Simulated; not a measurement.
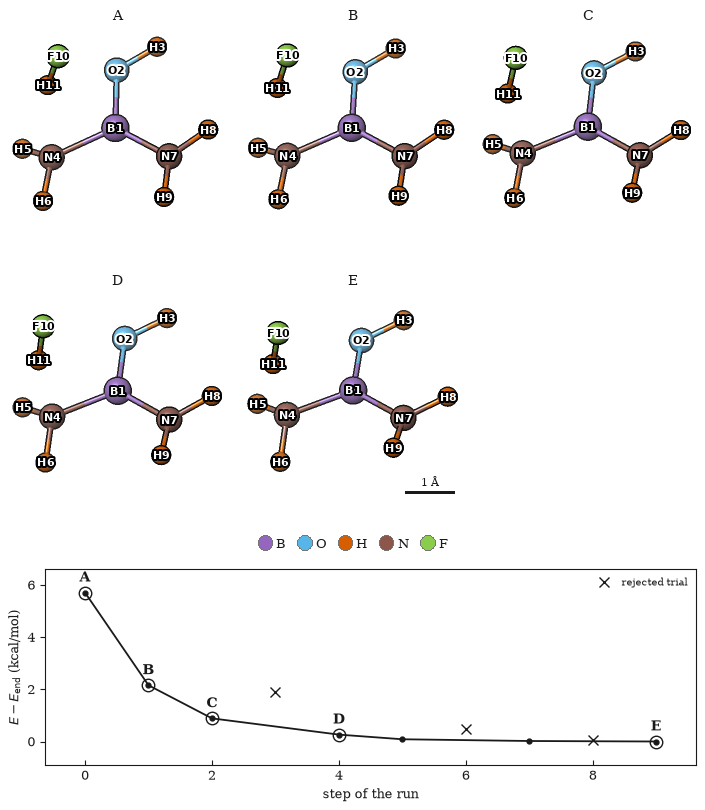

Frames of a relaxation of BN$_{2}$H$_{6}$OF, marked on the history of the run. Style: ball-and-stick. Shown at a tilt.

The run was meant to prepare an end point of a later path (reaction) calculation, from a guessed geometry; whether the relaxed structure still is that end point isn't judged here.

The calculation used RKS PBE-D4/def2-SVP.

Input
```yaml
crystal:
  periodic: [false, false, false]
  atoms:
    - { symbol: B, position_ang: [-0.134264, -0.199118, 0.015884] }
    - { symbol: O, position_ang: [-0.05045, -0.641248, 1.333421] }
    - { symbol: H, position_ang: [-0.921189, -0.784267, 1.73842] }
    - { symbol: "N", position_ang: [1.155268, 0.214059, -0.506046] }
    - { symbol: H, position_ang: [1.987868, -0.243997, -0.131368] }
    - { symbol: H, position_ang: [1.274673, 0.520287, -1.470554] }
    - { symbol: "N", position_ang: [-1.326622, -0.134503, -0.756642] }
    - { symbol: H, position_ang: [-2.246001, -0.102604, -0.317936] }
    - { symbol: H, position_ang: [-1.333752, 0.269958, -1.691809] }
    - { symbol: F, position_ang: [0.136017, 2.039193, 1.167657] }
    - { symbol: H, position_ang: [0.672051, 1.38444, 0.747071] }
basis:
  gaussian: { orbitals: def2-SVP }
hamiltonian:
  xc: pbe
  dispersion: d4
relax:
  f_tol: 0.03
  max_steps: 50
output:
  orbitals: {}
```

Command:
```bash
dft run input.yaml --threads 2 --pin off --max-ram 3072MiB --backend cpu --events-out ev --progress --plain --runs-dir out
```

Question: What happens along the run?

Answer: After 6 accepted moves (9 points after the start) the energy has fallen by 5.70 kcal/mol. The largest force component goes from 0.82 to 0.022 eV/Å. The line search rejected the trial steps at points 3, 6, 8 of the run, counted from 0. The atom that moves furthest after the best rigid fit is F10 (0.52 Å). Largest moves by element: F 0.52 Å, H 0.48 Å, O 0.36 Å, N 0.15 Å, B 0.12 Å. Near-neighbour distances that change, for instance: F10–H11 0.945 → 0.970 Å, B1–N4 1.451 → 1.463 Å, B1–O2 1.392 → 1.380 Å. Bond angles that change, for instance: B1–N4–H6 122.0° → 118.4°, O2–B1–N4 112.2° → 115.0°, B1–N4–H5 117.7° → 115.2°. From step 0 to 1: H11 moves most (0.20 Å), energy −3.55 kcal/mol. From step 1 to 2: H11 moves most (0.19 Å), energy −1.27 kcal/mol. From step 2 to 4: F10 moves most (0.10 Å), energy −0.62 kcal/mol. From step 4 to 9: H9 moves most (0.21 Å), energy −0.26 kcal/mol.

Time and hardware: the PBE-D4/def2-SVP relaxation behind this (11 atoms in its input) took 18 s on 2 threads of Arm Neoverse V2, with a peak memory of 0.15 GiB. The host was shared, and the program was a development build.
